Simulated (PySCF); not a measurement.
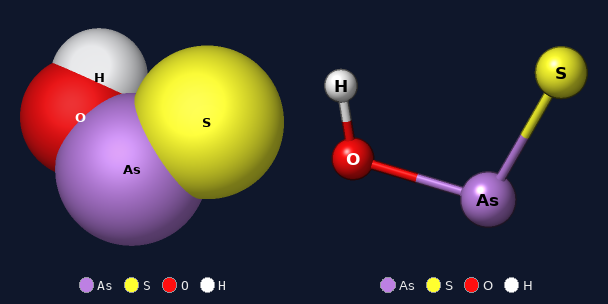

The same structure drawn twice, from different directions.

The computed structure is the end point of a PBE0/def2-TZVP optimisation.

Description:

It has 4 atoms: 1 arsenic, 1 hydrogen, 1 oxygen and 1 sulfur (AsHOS). As SMILES it reads `O[As]=S`. The point group is Cs. All atoms lie on one plane. Coordination: 1 As bent; 1 O bent.

More results for the same structure follow; atom numbers are the same in all pictures, views and colours differ.

### Geometry

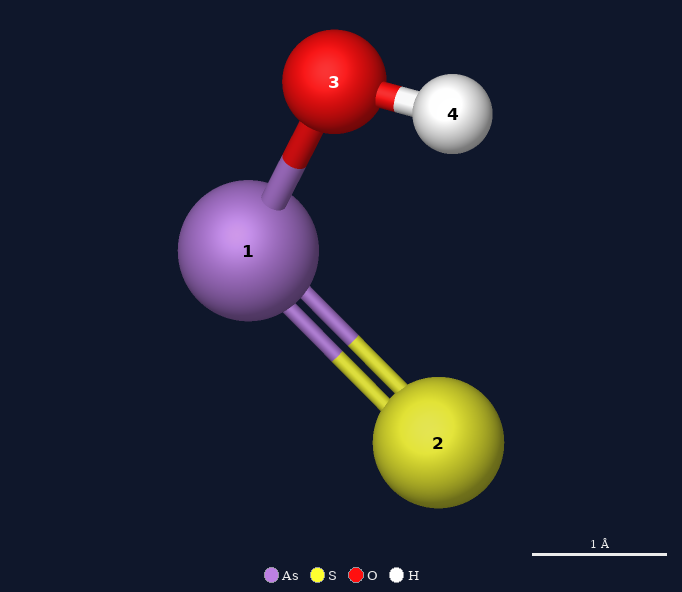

Numbered structure.

Give the bond lengths.

| bond | length (Å) | order |
| --- | --- | --- |
| As1–S2 | 2.028 | double |
| As1–O3 | 1.770 | single |
| O3–H4 | 0.967 | single |

### Electronic properties

Properties computed with RKS-based PBE0, As def2-TZVP, S def2-TZVP, O def2-TZVP, H def2-TZVP; non-relativistic; density fitting (PySCF 2.14.0).

Predict the main results.

- dipole moment: 0.76 D
- HOMO energy (Kohn–Sham orbital): −7.42 eV
- LUMO energy (Kohn–Sham orbital): −3.17 eV
- HOMO–LUMO gap: 4.24 eV
- mean static polarisability: 47.8 bohr³
- ideal-gas entropy at 298 K (rigid rotor, harmonic): 286.7 J/(mol K)
- harmonic zero-point energy: 40.6 kJ/mol

### Charges

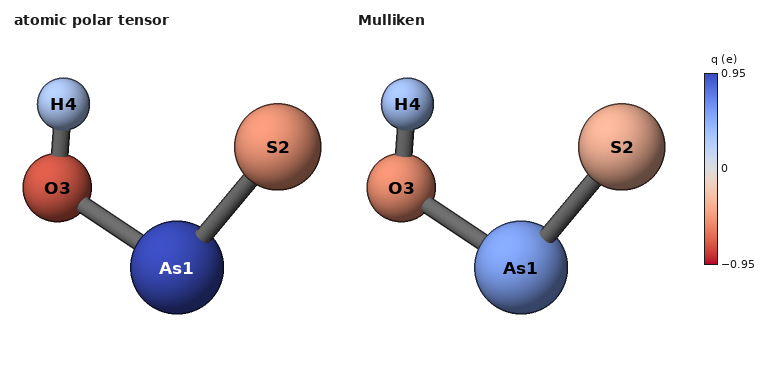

Atomic charges of one calculation by 2 schemes, on one colour scale. Level of theory: PBE0/def2-TZVP (PySCF 2.14.0).

Question: Which scheme gives the most polar picture (largest mean size of the charges)?

Answer: The atomic polar tensor charges are the largest in size here.

Question: On which atom do the schemes disagree most?

Answer: On As1 (from 0.51 to 0.94 e).

List the charges (e), one line for each set of equivalent atoms.

| atom | atomic polar tensor | Mulliken |
| --- | --- | --- |
| As1 | 0.94 | 0.51 |
| S2 | −0.47 | −0.33 |
| O3 | −0.72 | −0.50 |
| H4 | 0.26 | 0.32 |

### Thermal motion

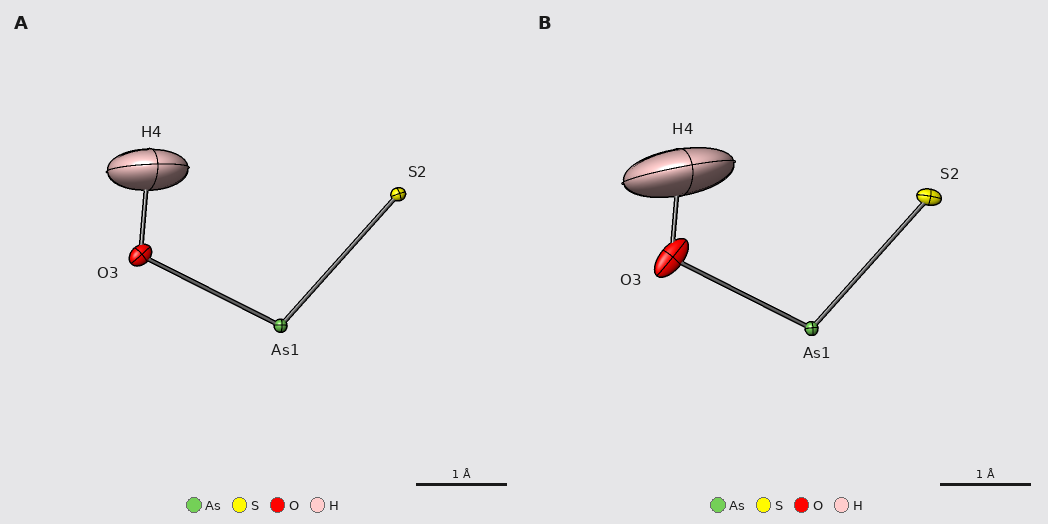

Displacement ellipsoids at the 50 % level, scaled by 2, from the internal vibrations of the free molecule (harmonic, no overall translation or rotation; no half-axis is drawn under 0.075 Å). Vibrations computed with RKS-based PBE0, As def2-TZVP, S def2-TZVP, O def2-TZVP, H def2-TZVP; non-relativistic; density fitting (PySCF 2.14.0). One panel is for 0 K (zero-point motion alone), the other for 600 K.

Question: Which panel is for 600 K?

Answer: B.

Question: How much does the mean-square displacement of O3 grow, and why?

Answer: U_eq goes from 0.0012 to 0.0031 Å², a factor of 2.6. Modes below kT (417 cm⁻¹ at 600 K) grow about in proportion to T, and the lowest lies at 244 cm⁻¹; the mean-square amplitude of a mode is its zero-point value times coth(ħω/2kT), which comes close to 1 only above about 3kT.

Mulliken values depend strongly on the basis set and can even reverse the polarity of a bond.

Run time: the PySCF run behind this (4 atoms in its input) took 32 s on 4 threads (processor not recorded).
